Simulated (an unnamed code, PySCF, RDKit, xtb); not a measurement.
**CH5Be−: a search for the lowest isomer**

Only the formula CH5Be− is given (charge -1). Aim: find the structure of lowest free energy at 298.15 K, then its properties.

The funnel: GFN2-xTB relaxations, single points with a density functional, relaxations at PBE0-D4/def2-TZVPD, harmonic vibrations, and a last energy at a higher level. All values are calculated.

3 further runs of the same task are left out: 3 set aside as unsound or not needed.

## Step 1: Drawing up candidates

All bonding patterns within simple valence rules are listed by program: one Lewis structure each, at most two rings and one unusual centre or charged pair. O–O, O–halogen and N–halogen bonds and N–N–N chains are not drawn. That gives 1 candidate.

| label | SMILES | spin |
| --- | --- | --- |
| c535 | [BeH2-][CH3] | singlet |

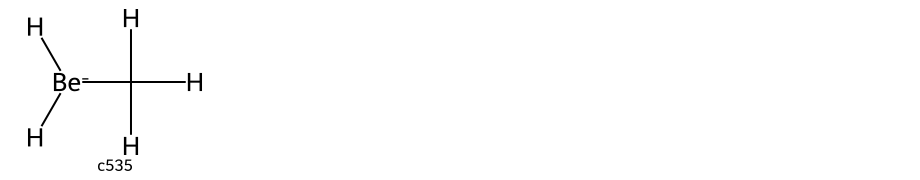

Structural formulas of the candidates.

Candidates are built by distance geometry, with a force field where one applies, in up to four conformers (letters a to d).

## Step 2: First filter: tight binding

All 1 starts are relaxed the same way. One of them, c535a (enumerated, embedded by distance geometry and UFF), in full:

start.xyz

```xyz
7
c535a
C     -2.420524     3.679807     0.526371
Be    -1.580248     2.133330     0.319732
H     -1.265772     1.715896     0.086380
H     -1.195110     1.711601     0.087638
H     -2.916033     4.014828    -0.382303
H     -1.746971     4.403388     0.967604
H     -3.214767     3.393309     1.274533
```

Command:

```sh
xtb start.xyz --gfn 2 --opt --chrg -1
```

The program printed, shortened:

```text
* xtb version 6.7.1
[...]
          :  # basis functions                  13          :
[...]
          :  # electrons                        12          :
[...]
          :  Hamiltonian                  GFN2-xTB          :
[...]
          :  net charge                         -1          :
          :  unpaired electrons                  0          :
[...]
   *** convergence criteria satisfied after 41 iterations ***
[...]
   *** GEOMETRY OPTIMIZATION CONVERGED AFTER 28 ITERATIONS ***
[...]
   *** convergence criteria satisfied after 3 iterations ***
[...]
         ::                     SUMMARY                     ::
         :::::::::::::::::::::::::::::::::::::::::::::::::::::
         :: total energy              -5.550600177581 Eh    ::
         :: gradient norm              0.000661552107 Eh/a0 ::
         :: HOMO-LUMO gap              5.953984949223 eV    ::
         ::.................................................::
         :: SCC energy                -5.611298862105 Eh    ::
         :: -> isotropic ES            0.080822338980 Eh    ::
         :: -> anisotropic ES          0.019099843143 Eh    ::
         :: -> anisotropic XC         -0.003860279586 Eh    ::
         :: -> dispersion             -0.006292692545 Eh    ::
         :: repulsion energy           0.060698684524 Eh    ::
         :: add. restraining           0.000000000000 Eh    ::
         :: total charge              -1.000000000000 e     ::
         :::::::::::::::::::::::::::::::::::::::::::::::::::::
[...]
         6        2.0000           -0.1233213              -3.3557 (HOMO)
         7                          0.0954836               2.5982 (LUMO)
[...]
     #   Z          covCN         q      C6AA      α(0)
     1   6          3.597    -0.262    26.575     7.461
     2   4          2.554     0.531    13.398     8.450
     3   1          0.863    -0.478    99.093    15.592
     4   1          0.864    -0.477    98.402    15.537
     5   1          0.923    -0.102     5.617     3.706
     6   1          0.923    -0.107     5.809     3.769
     7   1          0.923    -0.106     5.778     3.759
[...]
     #   Z sym  total        # sym  WBO       # sym  WBO       # sym  WBO
 ---------------------------------------------------------------------------
     1   6      3.660 --     5      0.993     7      0.991     6      0.990
                             2      0.678
     2   4      2.193 --     4      0.763     3      0.762     1      0.678
     3   1      0.772 --     2      0.762
     4   1      0.773 --     2      0.763
     5   1      0.990 --     1      0.993
     6   1      0.989 --     1      0.990
     7   1      0.989 --     1      0.991
 ---------------------------------------------------------------------------
[...]
molecular dipole:
                 x           y           z       tot (Debye)
 q only:        3.369      -4.873      -0.572
   full:        2.992      -4.236      -0.374      13.216
molecular quadrupole (traceless):
[...]
          | TOTAL ENERGY               -5.550600177581 Eh   |
          | GRADIENT NORM               0.000661552107 Eh/α |
          | HOMO-LUMO GAP               5.953984949223 eV   |
           -------------------------------------------------
[...]
```

## Step 3: The minima found

1 of the 1 relaxations converged. 1 distinct structure remains:

| label | start | SMILES after | spin | energy (kcal/mol) |
| --- | --- | --- | --- | --- |
| c535a | drawn | [BeH2-][CH3] | singlet | 0.0 |

## Step 4: Screening with a density functional

A choice of the minima (the low ones first, few conformers of a pattern, up to a cap) and the lowest that fell apart get a single point at r2SCAN-D4/def2-SVPD on the tight-binding geometry, and one at HF/STO-3G for comparison. The lowest singlets are also tried as triplets at the same geometry (label ending in t). The first, c535a:

input.yaml

```yaml
crystal:
  periodic: [false, false, false]
  atoms:
    - symbol: C
      position_ang: [-2.455983, 3.665207, 0.575845]
    - symbol: Be
      position_ang: [-1.529403, 2.153667, 0.176331]
    - symbol: H
      position_ang: [-1.454829, 1.677598, -1.121613]
    - symbol: H
      position_ang: [-0.874900, 1.450122, 1.172405]
    - symbol: H
      position_ang: [-2.986570, 4.144949, -0.257454]
    - symbol: H
      position_ang: [-1.811887, 4.454757, 0.989777]
    - symbol: H
      position_ang: [-3.225852, 3.505860, 1.344664]
basis:
  gaussian: {orbitals: def2-SVPD}
hamiltonian: {xc: {name: r2SCAN}, dispersion: d4}
scf: {lower_state_search: off}
total_charge: -1
```

Command:

```sh
dft run input.yaml --threads 2 --pin off --max-ram 4350MiB --events-out events.jsonl --progress --plain --runs-dir runs
```

The program printed, shortened:

```text
Warning: RAYON_NUM_THREADS=2 ignored (pool sized by the plan → 2); use --threads N
Functional definition: r2SCAN
  name "r2SCAN"
[...]
641 factors; their error is unknown
[...]
mean field -1517.49754639 eV, -55.7670062332 hartree, gradient 1.8e-6 eV, S^2 0.000000; 0 other end points of the search recorded, 0 dependent functions left out
reference -1517.49756418 eV, -55.7670068869 hartree; 8, 8 occupied and 64, 64 virtual orbitals, 641 factors
Total energy: -1517.52830870 eV, -55.7681367272 hartree
Checks for a lower state left out: stability, starts, cluster_reference, orbital_swaps, neighbouring_geometries, increment
```

Run time: 0.78 s. Hardware: 2 threads of Arm Neoverse V2, shared host.

Relative energies in kcal/mol, each column from its lowest structure that stays in one piece:

| label | SMILES | spin | GFN2-xTB | HF/STO-3G | r2SCAN-D4/def2-SVPD |
| --- | --- | --- | --- | --- | --- |
| c535a | [BeH2-][CH3] | singlet | 0.0 | 0.0 | 0.0 |
| c535at | [BeH2-][CH3] | triplet | – | – | 92.4 |

## Step 5: Refinement at PBE0-D4/def2-TZVPD

2 candidates are relaxed at PBE0-D4/def2-TZVPD (chosen among the lowest in one piece, with other spins of them). The first, c535a:

input.yaml

```yaml
crystal:
  periodic: [false, false, false]
  atoms:
    - {symbol: C, position_ang: [-2.455983, 3.665207, 0.575845]}
    - {symbol: Be, position_ang: [-1.529403, 2.153667, 0.176331]}
    - {symbol: H, position_ang: [-1.454829, 1.677598, -1.121613]}
    - {symbol: H, position_ang: [-0.874900, 1.450122, 1.172405]}
    - {symbol: H, position_ang: [-2.986570, 4.144949, -0.257454]}
    - {symbol: H, position_ang: [-1.811887, 4.454757, 0.989777]}
    - {symbol: H, position_ang: [-3.225852, 3.505860, 1.344664]}
basis:
  gaussian:
    orbitals: def2-TZVPD
total_charge: -1
hamiltonian:
  xc: {name: PBE0}
  dispersion: d4
scf:
  lower_state_search: "off"
relax:
  f_tol: 0.003
```

Command:

```sh
dft run input.yaml --threads 2 --pin off --max-ram 4350MiB --events-out events.jsonl --progress --plain --runs-dir runs
```

The program printed, shortened:

```text
Warning: RAYON_NUM_THREADS=2 ignored (pool sized by the plan → 2); use --threads N
[...]
Functional definition: PBE0
  name "PBE0"
[...]
586 factors; their error is unknown
[...]
mean field -1517.96699267 eV, -55.7842580656 hartree, gradient 4.3e-6 eV, S^2 0.000000; 0 other end points of the search recorded, 0 dependent functions left out
[...]
reference -1517.96703731 eV, -55.7842597062 hartree; 8, 8 occupied and 96, 96 virtual orbitals, 586 factors
relax step   1: F+E_penalty+E_count = -1518.06507629 eV  Δ(F+E_penalty+E_count) = +0.000e0 eV  max|allowed force component| = 6.499e-1 eV/Å  Δτ_max = 0.0000 Å  (13 SCF iters, accepted)
[...]
relax step   6: F+E_penalty+E_count = -1518.10429253 eV  Δ(F+E_penalty+E_count) = -2.224e-5 eV  max|allowed force component| = 5.581e-4 eV/Å  Δτ_max = 0.0048 Å  (19 SCF iters, accepted)
[...]
relax step  23: F+E_penalty+E_count = -1518.10525631 eV  Δ(F+E_penalty+E_count) = -2.959e-7 eV  max|allowed force component| = 2.933e-3 eV/Å  Δτ_max = 0.0036 Å  (12 SCF iters, accepted)
Total energy: -1518.10530143 eV, -55.7893408188 hartree
Atom 0 at    -2.479815     3.645091     0.583548 Å, force     0.000247    -0.001131     0.001011 eV/Å
Atom 1 at    -1.561086     2.174485     0.190371 Å, force     0.002933     0.002180    -0.001719 eV/Å
Atom 2 at    -1.223901     1.878479    -1.170278 Å, force    -0.001045    -0.000680     0.000531 eV/Å
Atom 3 at    -1.104343     1.309016     1.236652 Å, force    -0.001276    -0.000276     0.000304 eV/Å
Atom 4 at    -3.151628     3.996235    -0.213344 Å, force    -0.000074    -0.000125    -0.000341 eV/Å
Atom 5 at    -1.752088     4.461270     0.740945 Å, force    -0.000783    -0.000751     0.000131 eV/Å
Atom 6 at    -3.066562     3.587583     1.512061 Å, force    -0.000003     0.000783     0.000084 eV/Å
Dipole moment:    -0.527478     0.825579     0.221562 e Å
Checks for a lower state left out: stability, starts, cluster_reference, orbital_swaps, neighbouring_geometries, increment
```

It took 15 s on 2 threads of Arm Neoverse V2, shared host.

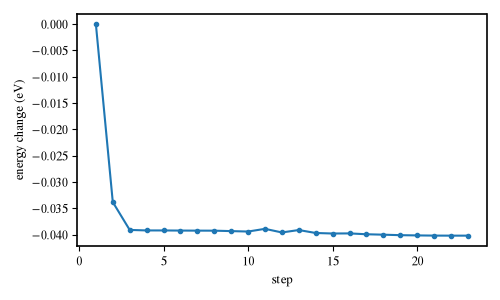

Energy along the run, all evaluated steps.

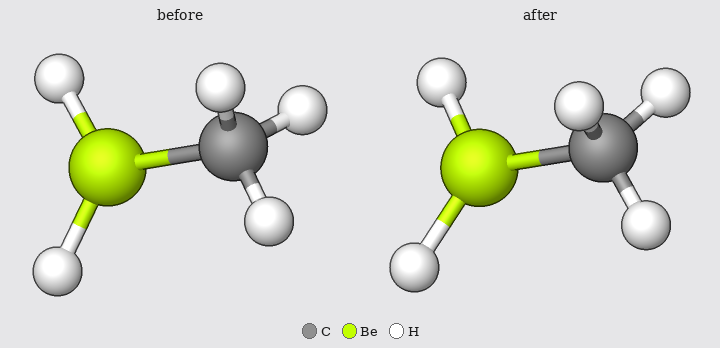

Before and after, at one scale.

After the run. Bond lengths: C1–Be2 1.778 Å, Be2–H3 1.433 Å, Be2–H4 1.433 Å, C1–H5 1.100 Å, C1–H6 1.105 Å, C1–H7 1.100 Å. Angles: C1–Be2–H3 120.2°, C1–Be2–H4 120.2°, Be2–C1–H5 114.8°, Be2–C1–H6 107.6°, Be2–C1–H7 114.8°, H3–Be2–H4 119.6°, H5–C1–H6 105.6°, H5–C1–H7 107.6°, H6–C1–H7 105.6°.

## Step 6: The relaxed candidates

| label | spin | r2SCAN-D4/def2-SVPD (kcal/mol) | PBE0-D4/def2-TZVPD, relaxed (kcal/mol) | time | note |
| --- | --- | --- | --- | --- | --- |
| c535a | singlet | 0.0 | 0.0 | 15 s |  |
| c535at | triplet | 92.4 | 60.7 | 39 s | rearranged to [CH3][Be]1[H][H]1 ‡ |

‡ marks the bonded skeleton alone, with all bonds drawn single: no Lewis structure was assigned that passes a check against the bond lengths.

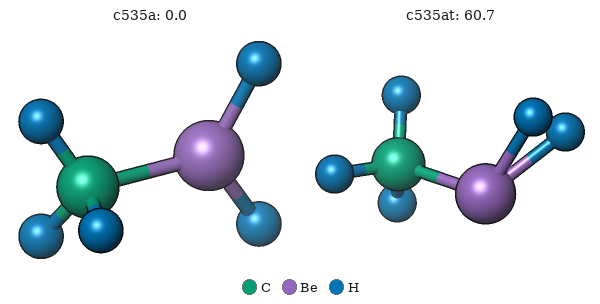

The relaxed structures, with energies at PBE0-D4/def2-TZVPD in kcal/mol.

## Step 7: Harmonic analysis of the finalists

The lowest few in one piece go on as finalists. Harmonic vibrations at PBE0-D4/def2-TZVPD test each finalist and give the zero-point energy and the thermal terms. The first, c535a:

input.yaml

```yaml
crystal:
  periodic: [false, false, false]
  atoms:
    - {symbol: C, position_ang: [-2.479815, 3.645091, 0.583548]}
    - {symbol: Be, position_ang: [-1.561086, 2.174485, 0.190371]}
    - {symbol: H, position_ang: [-1.223901, 1.878479, -1.170278]}
    - {symbol: H, position_ang: [-1.104343, 1.309016, 1.236652]}
    - {symbol: H, position_ang: [-3.151628, 3.996235, -0.213344]}
    - {symbol: H, position_ang: [-1.752088, 4.461270, 0.740945]}
    - {symbol: H, position_ang: [-3.066562, 3.587583, 1.512061]}
basis:
  gaussian: {orbitals: def2-TZVPD}
total_charge: -1
hamiltonian: {xc: {name: PBE0}, dispersion: d4}
scf: {lower_state_search: off}
phonons: {}
```

Command:

```sh
dft run input.yaml --threads 2 --pin off --max-ram 4350MiB --events-out events.jsonl --progress --plain --runs-dir runs
```

The program printed, shortened:

```text
Warning: RAYON_NUM_THREADS=2 ignored (pool sized by the plan → 2); use --threads N
Functional definition: PBE0
  name "PBE0"
[...]
586 factors; their error is unknown
[...]
mean field -1518.00713306 eV, -55.7857331976 hartree, gradient 3.4e-6 eV, S^2 0.000000; 0 other end points of the search recorded, 0 dependent functions left out
[...]
reference -1518.00717850 eV, -55.7857348678 hartree; 8, 8 occupied and 96, 96 virtual orbitals, 586 factors
[...]
586 factors; their error is unknown
mean field -1518.00698974 eV, -55.7857279308 hartree, gradient 1.3e-6 eV, S^2 0.000000; 0 other end points of the search recorded, 0 dependent functions left out
[...]
reference -1518.00703520 eV, -55.7857296014 hartree; 8, 8 occupied and 96, 96 virtual orbitals, 586 factors
[...]
586 factors; their error is unknown
[...]
Total energy: -1518.10530163 eV, -55.7893408262 hartree
Atom 0 at    -2.479815     3.645091     0.583548 Å, force     0.000237    -0.001097     0.001013 eV/Å
Atom 1 at    -1.561086     2.174485     0.190371 Å, force     0.002930     0.002175    -0.001742 eV/Å
Atom 2 at    -1.223901     1.878479    -1.170278 Å, force    -0.001033    -0.000681     0.000555 eV/Å
Atom 3 at    -1.104343     1.309016     1.236652 Å, force    -0.001273    -0.000268     0.000301 eV/Å
Atom 4 at    -3.151628     3.996235    -0.213344 Å, force    -0.000081    -0.000115    -0.000340 eV/Å
Atom 5 at    -1.752088     4.461270     0.740945 Å, force    -0.000777    -0.000786     0.000117 eV/Å
Atom 6 at    -3.066562     3.587583     1.512061 Å, force    -0.000004     0.000773     0.000097 eV/Å
Dipole moment:    -0.527477     0.825580     0.221562 e Å
Vibrations: 56.64 428.63 447.11 680.78 792.20 795.15 885.58 1149.06 1434.80 1446.59 1642.21 1650.18 2955.97 3016.93 3040.88 cm⁻¹, zero-point energy 1.266047 eV
Checks for a lower state left out: stability, starts, cluster_reference, orbital_swaps, neighbouring_geometries, increment
```

Wall time 24 s (2 threads of Arm Neoverse V2, shared host).

## Step 8: Zero-point energy and free-energy terms

At 298.15 K and 1 atm, ideal gas, rigid rotor and harmonic oscillator:

| label | SMILES | spin | point group | lowest mode (cm⁻¹) | zero-point (kcal/mol) | G − E (kcal/mol) |
| --- | --- | --- | --- | --- | --- | --- |
| c535a | [BeH2-][CH3] | singlet | Cs | 57 | 29.2 | 13.9 |
| c535at | [CH3][Be]1[H][H]1 ‡ | triplet | Cs | 107 | 29.8 | 14.1 |

‡ marks the bonded skeleton alone, with all bonds drawn single: no Lewis structure was assigned that passes a check against the bond lengths.

## Step 9: Energies at the top level

Single points at CCSD(T)/def2-TZVPPD on the refined geometries decide the order.

c535a, CCSD(T)/def2-TZVPPD:

Changes to input.yaml since step 7:

```diff
@@ -11,6 +11,7 @@
 basis:
-  gaussian: {orbitals: def2-TZVPD}
+  gaussian:
+    orbitals: def2-TZVPPD.json
 total_charge: -1
-hamiltonian: {xc: {name: PBE0}, dispersion: d4}
-scf: {lower_state_search: off}
-phonons: {}
+correlation:
+  method: ccsd_t
+  frozen_orbitals: {Be: 0, C: 1, H: 0}
```

The basis set def2-TZVPPD is read from a file made from the Basis Set Exchange's data (not shown).

Command:

```sh
dft run input.yaml --threads 2 --pin off --max-ram 4350MiB --events-out events.jsonl --progress --plain --runs-dir runs
```

The program printed, shortened:

```text
Warning: RAYON_NUM_THREADS=2 ignored (pool sized by the plan → 2); use --threads N
Functional definition: HF
  name "HF"
[...]
829 factors; integrals over basis functions are off by at most 9.8e-4 eV
[...]
mean field -1507.63059497 eV, -55.4044024563 hartree, gradient 7.2e-7 eV, S^2 0.000000; 0 other end points of the search recorded, 0 dependent functions left out
1 core orbitals not correlated: weight in the atoms' cores, before any rotation towards them, 1.000 or more for the frozen orbitals, at most 0.000 for the correlated occupied ones
reference -1507.63059497 eV, -55.4044024563 hartree; 7, 7 occupied and 136, 136 virtual orbitals, 829 factors
second order -8.18505949 eV of doubles, -0.00000000 eV of singles
cycle   1  -8.86811826 eV  change   -6.8e-1 eV  update   6.2e-2
[...]
cycle   9  -9.14990805 eV  change    2.1e-6 eV  update   8.2e-6
perturbative correction -0.26332214 eV, -0.0096769103 hartree
Total energy: -1517.04382516 eV, -55.7503322855 hartree
```

Run time: 8.4 s. Hardware: 2 threads of Arm Neoverse V2, shared host; peak memory 0.88 GiB.

## Step 10: c535at at CCSD(T)/def2-TZVPPD

input.yaml

```yaml
crystal:
  periodic: [false, false, false]
  atoms:
    - symbol: C
      position_ang: [-2.550063, 3.677081, 0.575331]
    - symbol: Be
      position_ang: [-2.248887, 2.003333, 0.127020]
    - symbol: H
      position_ang: [-0.817927, 1.697480, -0.369173]
    - symbol: H
      position_ang: [-0.853262, 1.457378, 0.503211]
    - symbol: H
      position_ang: [-3.089071, 4.225155, -0.208586]
    - symbol: H
      position_ang: [-1.619645, 4.233183, 0.767923]
    - symbol: H
      position_ang: [-3.160570, 3.758550, 1.484228]
basis:
  gaussian: {orbitals: def2-TZVPPD.json}
total_charge: -1
magnetization: {spin_polarized: true, initial_magnetization: 2}
correlation: {method: ccsd_t, frozen_orbitals: {Be: 0, C: 1, H: 0}}
scf: {omitted_lower_state_checks: [cluster_reference]}
```

The basis set def2-TZVPPD is read from a file made from the Basis Set Exchange's data (not shown).

Command:

```sh
dft run input.yaml --threads 2 --pin off --max-ram 4350MiB --events-out events.jsonl --progress --plain --runs-dir runs
```

The program printed, shortened:

```text
Warning: RAYON_NUM_THREADS=2 ignored (pool sized by the plan → 2); use --threads N
Functional definition: HF
  name "HF"
[...]
836 factors; integrals over basis functions are off by at most 1.1e-3 eV
[...]
mean field -1505.08194170 eV, -55.3107411763 hartree, gradient 3.0e-6 eV, S^2 2.004669; 0 other end points of the search recorded, 0 dependent functions left out
1 core orbitals not correlated: weight in the atoms' cores, before any rotation towards them, 1.000 or more for the frozen orbitals, at most 0.000 for the correlated occupied ones
reference -1505.08194170 eV, -55.3107411763 hartree; 8, 6 occupied and 135, 137 virtual orbitals, 836 factors
second order -7.92200696 eV of doubles, -0.00000000 eV of singles
cycle   1  -8.53646629 eV  change   -6.1e-1 eV  update   6.3e-2
[...]
cycle  10  -8.80124477 eV  change    1.8e-6 eV  update   9.5e-6
perturbative correction -0.28339561 eV, -0.0104145967 hartree
Total energy: -1514.16658208 eV, -55.6445955525 hartree
Checks for a lower state left out: cluster_reference
```

It took 32 s on 2 threads of Arm Neoverse V2, shared host; peak memory 2.1 GiB.

## Step 11: Free energies and the winner

Energies in kcal/mol from c535a; G adds the thermal terms to the CCSD(T)/def2-TZVPPD energy.

| label | SMILES | spin | PBE0-D4/def2-TZVPD | HF/def2-TZVPPD | MP2/def2-TZVPPD | CCSD(T)/def2-TZVPPD | G | share at equilibrium | T1 |
| --- | --- | --- | --- | --- | --- | --- | --- | --- | --- |
| c535a | [BeH2-][CH3] | singlet | 0.0 | 0.0 | 0.0 | 0.0 | 0.0 | 100.0 % | 0.008 |
| c535at | [CH3][Be]1[H][H]1 ‡ | triplet | 60.7 | 58.8 | 64.8 | 66.4 | 66.6 | < 0.1 % | 0.011 |

‡ marks the bonded skeleton alone, with all bonds drawn single: no Lewis structure was assigned that passes a check against the bond lengths.

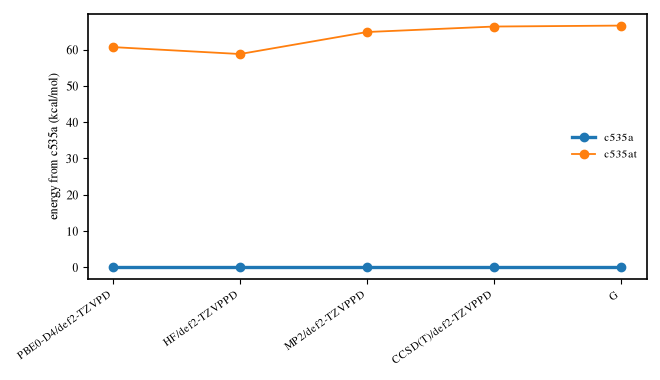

The finalists at each level, measured from c535a.

Lowest found: c535a, `[BeH2-][CH3]`, a singlet of point group Cs. Bond lengths: C1–Be2 1.778 Å, Be2–H3 1.433 Å, Be2–H4 1.433 Å, C1–H5 1.100 Å, C1–H6 1.105 Å, C1–H7 1.100 Å. Angles: C1–Be2–H3 120.2°, C1–Be2–H4 120.2°, Be2–C1–H5 114.8°, Be2–C1–H6 107.6°, Be2–C1–H7 114.8°, H3–Be2–H4 119.6°, H5–C1–H6 105.6°, H5–C1–H7 107.6°, H6–C1–H7 105.6°.

```xyz
7

C    -2.4798    3.6451    0.5835
Be   -1.5611    2.1745    0.1904
H    -1.2239    1.8785   -1.1703
H    -1.1043    1.3090    1.2367
H    -3.1516    3.9962   -0.2133
H    -1.7521    4.4613    0.7409
H    -3.0666    3.5876    1.5121
```

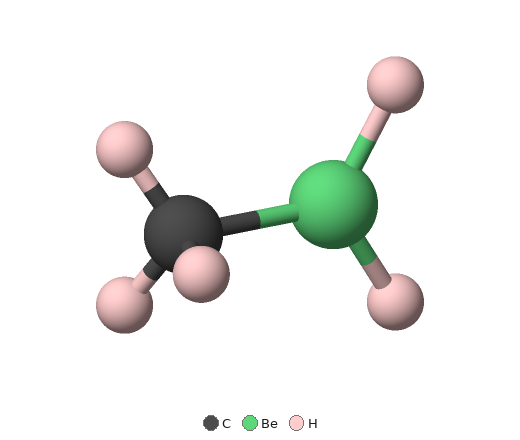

The lowest structure found, seen from a chosen angle (carbon dark grey, beryllium green, hydrogen pink).

(Continued in part 2 of 2.)
